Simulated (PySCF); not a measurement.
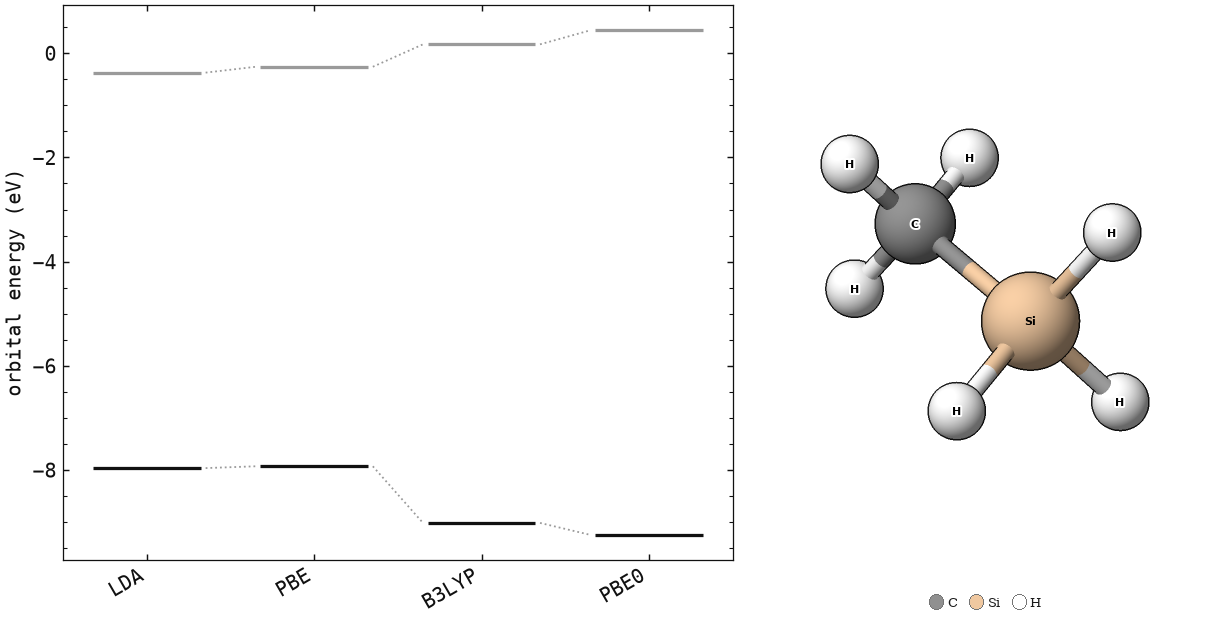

Frontier orbital energies of CH₆Si, SMILES C[SiH3] at one geometry, def2-SVPD, PySCF 2.14.0, at a PBE0-D3(BJ)/def2-SVP geometry (no frequency check). Empty levels are grey, levels within 0.1 eV stand side by side; all columns show the same few orbitals around the gap. Dotted lines join the HOMOs and the LUMOs.

**Compare the HOMO-LUMO separations.**

The separation grows from 7.59 eV (LDA) to 9.68 eV (PBE0).

```
level  HOMO (eV)  LUMO (eV)  separation (eV)
  LDA      −7.96      −0.37             7.59
  PBE      −7.93      −0.26             7.67
B3LYP      −9.02       0.17             9.19
 PBE0      −9.24       0.44             9.68
```

Caveats, for all or some of the runs: empty levels above zero depend strongly on the basis.

Cost: 4 timed runs behind this (inputs of 8 atoms) needed 17 to 32 s of wall time each, on one thread of Intel Xeon Platinum 8375C. The hosts were shared with other jobs.
